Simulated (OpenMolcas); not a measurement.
Multiconfigurational calculation for Ni²⁺ complex

System: Ni²⁺ with 6 ligands (F; octahedron, 2.049 Å), embedded in LiF by model potentials and point charges, whose field is part of the energies.
Method: state-averaged SS-CASPT2, IPEA shift 0.25, imaginary shift 0.1 hartree, closed shells 3s 3p of the metal and the valence shells of the ligands correlated, active space 8 electrons in the shell 3d, basis ANO-RCC-VDZP on the metal and ANO-RCC-VDZP on the ligands, DKH2 scalar Hamiltonian, spin-orbit coupling by RASSI with atomic mean-field integrals (OpenMolcas).

## The input
```
&GATEWAY
Basis set
Ni.ANO-RCC-VDZP.
Ni1 0.0 0.0 0.0 Angstrom
End of basis
Basis set
F.ANO-RCC-VDZP.
L1 2.049000 0.000000 0.000000 Angstrom
L2 0.000000 2.049000 0.000000 Angstrom
L3 0.000000 0.000000 2.049000 Angstrom
End of basis
Basis set
Li.EMB-AIMP.Seijo.0s.0s.ECP.LiF.
PseudoCharge
* 67 symmetry-unique lattice sites within 7.6 angstrom
End of basis
Basis set
F.EMB-AIMP.Seijo.0s.0s.ECP.LiF.
PseudoCharge
* 55 symmetry-unique lattice sites within 7.6 angstrom
End of basis
Symmetry
XYZ
AngMom=0.0 0.0 0.0
AMFI
RICD
XField
973 Angstrom 0
* Evjen-weighted lattice charges
&SEWARD
&RASSCF
FileOrb=start.orb
Symmetry=1
Spin=3
nActEl=8 0 0
Inactive=18 21
Ras2=5 0
CIRoot=10 10 1
SDav=10
CIMx=300
Iter=150 100
PrWF=0.3
OrbListing=Nothing
MaxOrb=0
LevShft=1.0
>>> COPY $Project.JobIph JOB001
&RASSCF
FileOrb=start.orb
Symmetry=1
Spin=1
nActEl=8 0 0
Inactive=18 21
Ras2=5 0
CIRoot=15 15 1
SDav=15
CIMx=300
Iter=150 100
PrWF=0.3
OrbListing=Nothing
MaxOrb=0
LevShft=1.0
>>> COPY $Project.JobIph JOB002
&RASSI
NrOfJobIphs=2 10 15
1 2 3 4 5 6 7 8 9 10
1 2 3 4 5 6 7 8 9 10 11 12 13 14 15
IphNames
JOB001
JOB002
EJob
SpinOrbit
DIPRint=1.0
SOCoupling=1000.0
Subsets=2
Property=9
'ANGMOM' 1 'ANGMOM' 2 'ANGMOM' 3 'MLTPL  1' 1 'MLTPL  1' 2 'MLTPL  1' 3
'AMFI' 1 'AMFI' 2 'AMFI' 3
SOProperty=3
'ANGMOM' 1 'ANGMOM' 2 'ANGMOM' 3
>>> COPY JOB001 $Project.JobIph
&CASPT2
Multistate=10 1 2 3 4 5 6 7 8 9 10
NoMult
Frozen=5 6
IPEA=0.25
Imaginary=0.1
MaxIter=60
WThr=0.0 0.3 0.05
PrWF=0.5
NoMix
>>> COPY JOB002 $Project.JobIph
&CASPT2
Multistate=15 1 2 3 4 5 6 7 8 9 10 11 12 13 14 15
NoMult
Frozen=5 6
IPEA=0.25
Imaginary=0.1
MaxIter=60
WThr=0.0 0.3 0.05
PrWF=0.5
NoMix
```

The file start.orb holds starting orbitals from an earlier step. A driver script formed the levels outside the program, from RASSI's spin-orbit matrix and the CASPT2 energies (for multi-state variants, the effective Hamiltonian), averaged over the components of each term or state. The log and the time are those of the CASPT2 step.

Hardware: 1 thread of Arm Neoverse V1, 24 GiB of memory available, shared host.

Run as:
```bash
OMP_NUM_THREADS=1 MOLCAS_MEM=2457 MOLCAS_PROJECT=a pymolcas a.inp > a.log  # once for each step of the input, in one work folder
```

## Output (extracts)
```
--- CASPT2 ---
Orbital specifications:
      -----------------------

      Symmetry species                           1   2
                                                ag  au
      Frozen orbitals                            5   6
      Inactive orbitals                         13  15
      Active orbitals                            5   0
      Secondary orbitals                        34  40
      Deleted orbitals                           0   0
      Number of basis functions                 57  61
Type of calculation                        SS-CASPT2
      Fock operator                              state-specific
      IPEA shift                                 0.25
      Real shift                                 0.00
      Imaginary shift                            0.10
      The input orbitals will be transformed to quasi-canonical
Reference energy:       -2119.2322230949
      E2 (Non-variational):      -1.6835689853
      Shift correction:          -0.0008472865
      E2 (Variational):          -1.6844162717
      Total energy:           -2120.9166393666
      Residual norm:              0.0000002744
      Reference weight:           0.74520
      Contributions to the CASPT2 correlation energy
      Active & Virtual Only:         -0.2301476473
      One Inactive Excited:          -0.2355650741
      Two Inactive Excited:          -1.2178562639
Reference energy:       -2119.1990329131
      E2 (Non-variational):      -1.6733615102
      Shift correction:          -0.0008320940
      E2 (Variational):          -1.6741936042
      Total energy:           -2120.8732265172
      Residual norm:              0.0000002398
      Reference weight:           0.74726
      Contributions to the CASPT2 correlation energy
      Active & Virtual Only:         -0.2267781423
      One Inactive Excited:          -0.2344718375
      Two Inactive Excited:          -1.2121115303
::    CASPT2 Root  1     Total energy:  -2120.91663937
::    CASPT2 Root  2     Total energy:  -2120.87322652
::    CASPT2 Root  3     Total energy:  -2120.87295722
::    CASPT2 Root  4     Total energy:  -2120.87295921
::    CASPT2 Root  5     Total energy:  -2120.84553826
::    CASPT2 Root  6     Total energy:  -2120.84699503
::    CASPT2 Root  7     Total energy:  -2120.84617701
::    CASPT2 Root  8     Total energy:  -2120.79218148
::    CASPT2 Root  9     Total energy:  -2120.79225086
::    CASPT2 Root 10     Total energy:  -2120.79225851
--- CASPT2 ---
Orbital specifications:
      -----------------------

      Symmetry species                           1   2
                                                ag  au
      Frozen orbitals                            5   6
      Inactive orbitals                         13  15
      Active orbitals                            5   0
      Secondary orbitals                        34  40
      Deleted orbitals                           0   0
      Number of basis functions                 57  61
Type of calculation                        SS-CASPT2
      Fock operator                              state-specific
      IPEA shift                                 0.25
      Real shift                                 0.00
      Imaginary shift                            0.10
      The input orbitals will be transformed to quasi-canonical
Reference energy:       -2119.1483509251
      E2 (Non-variational):      -1.7031042003
      Shift correction:          -0.0009006032
      E2 (Variational):          -1.7040048035
      Total energy:           -2120.8523557286
      Residual norm:              0.0000006800
      Reference weight:           0.74110
      Contributions to the CASPT2 correlation energy
      Active & Virtual Only:         -0.2336471898
      One Inactive Excited:          -0.2448761779
      Two Inactive Excited:          -1.2245808326
Reference energy:       -2119.1483509250
      E2 (Non-variational):      -1.7031206746
      Shift correction:          -0.0009005488
      E2 (Variational):          -1.7040212234
      Total energy:           -2120.8523721484
      Residual norm:              0.0000006779
      Reference weight:           0.74110
      Contributions to the CASPT2 correlation energy
      Active & Virtual Only:         -0.2336577193
      One Inactive Excited:          -0.2448820020
      Two Inactive Excited:          -1.2245809533
::    CASPT2 Root  1     Total energy:  -2120.85235573
::    CASPT2 Root  2     Total energy:  -2120.85237215
::    CASPT2 Root  3     Total energy:  -2120.81143534
::    CASPT2 Root  4     Total energy:  -2120.81143667
::    CASPT2 Root  5     Total energy:  -2120.81125610
::    CASPT2 Root  6     Total energy:  -2120.80262525
::    CASPT2 Root  7     Total energy:  -2120.77693349
::    CASPT2 Root  8     Total energy:  -2120.77689977
::    CASPT2 Root  9     Total energy:  -2120.77698768
::    CASPT2 Root 10     Total energy:  -2120.74515424
::    CASPT2 Root 11     Total energy:  -2120.74497618
::    CASPT2 Root 12     Total energy:  -2120.74363477
::    CASPT2 Root 13     Total energy:  -2120.74363408
::    CASPT2 Root 14     Total energy:  -2120.74361696
::    CASPT2 Root 15     Total energy:  -2120.63790978
```

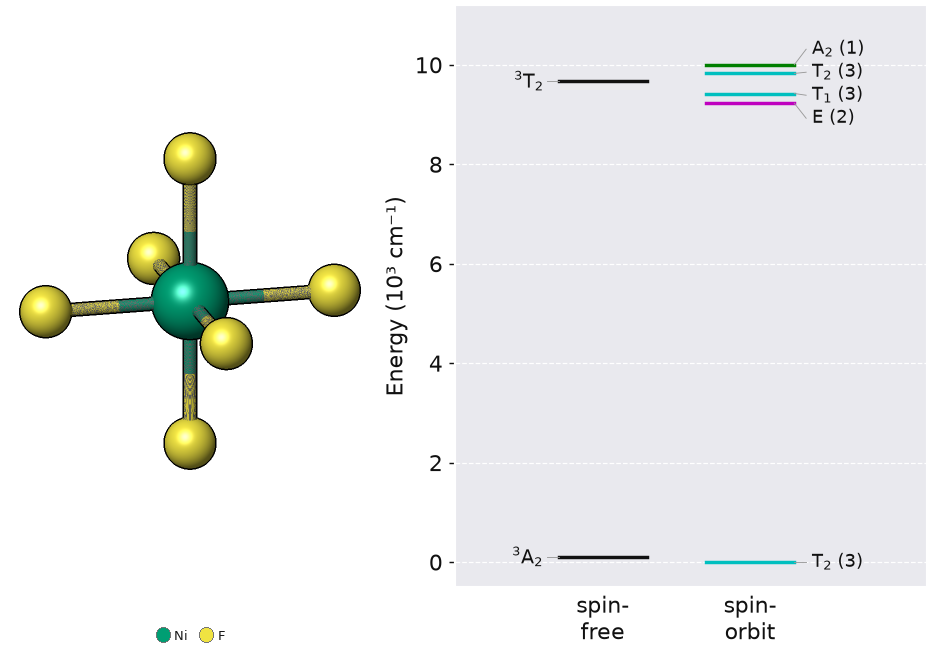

Figure 1. Ni²⁺ (3d⁸) as a dopant in LiF, a cluster with its 6 nearest F⁻ at 2.049 Å (octahedron) embedded in model potentials and point charges; the geometry was set, not optimised, and its levels. Labels give the representation in O, Td, D4 or D3 as the site allows (double group for half-integer spin) where it could be assigned and, in brackets, the degeneracy; spin-free states, where drawn, share the zero of the spin-orbit levels. The ground level is T₂, 3-fold degenerate, 100 % from states of spin multiplicity 3. The next level lies at 9,230 cm⁻¹ (E). The lowest spin-free state is ³A₂, from the free-ion F term; of the same spin there follows at 9,570 cm⁻¹ (³T₂) above it.

## Results in brief

```
                                 quantity                                                     value
                                  outcome  converged; degenerate states are split by up to 320 cm⁻¹
      energy of the lowest spin-free term                                       −2120.91664 hartree
    energy of the lowest spin-orbit level                                       −2120.91713 hartree
                CASPT2 correlation energy                                           −1.6844 hartree
largest spread among components of a term                                                319.7 cm⁻¹
                  lowest reference weight                                                     0.730
                                wall time                                                      48 s
                              peak memory                                                  0.18 GiB
```

## Notes

The components of ³T1, which symmetry makes degenerate, are split by 320 cm⁻¹ in CASPT2, and those of 1 more by over 50 cm⁻¹. This is an artefact; the levels of such states rest on averages and are uncertain by about as much. Caveats: with a single d shell and no ligand orbitals active, the ligand field and the g values of a late 3d ion can be well off; the geometry is set by hand, with no relaxation.
